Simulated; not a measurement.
```sh
dft run in.yaml --threads 2 --pin off --events-out ev --progress --plain --max-ram 4352MiB
```

```yaml
crystal:
  periodic: [false, false, false]
  atoms:
    - {symbol: C, position_ang: [0.315865, -1.740527, -1.564713]}
    - {symbol: C, position_ang: [-0.128286, 0.024985, 0.068852]}
    - {symbol: N, position_ang: [0.166651, -0.839134, -0.760285]}
    - {symbol: Si, position_ang: [-0.580207, 1.173246, 1.194351]}
    - {symbol: H, position_ang: [-1.942843, 1.226022, 1.757851]}
    - {symbol: H, position_ang: [0.367873, 2.192850, 1.680259]}
    - {symbol: H, position_ang: [1.269590, -1.901787, -2.063036]}
basis:
  gaussian: {orbitals: def2-TZVPP}
hamiltonian: {xc: pbe0, dispersion: d4}
output: {orbitals: {seedname: orbitals}}
```

What structure does this define?

It has 7 atoms: 2 carbon, 3 hydrogen, 1 nitrogen and 1 silicon (C2H3NSi). All atoms lie on one plane. Coordination: 1 C bent; 1 C linear; 1 N linear; 1 Si trigonal planar.

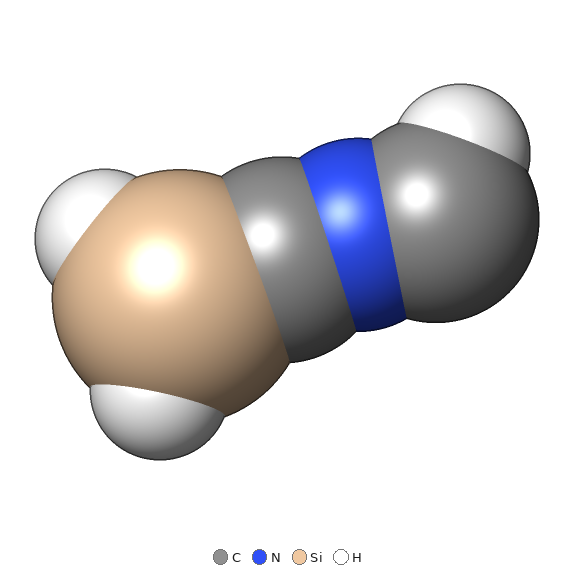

Cost: the PBE0-D4/def2-TZVPP run behind this (7 atoms in its input) took 2.1 s of wall time on 2 threads of Arm Neoverse V2. The host was shared, so the time is rough. The program was a development build.
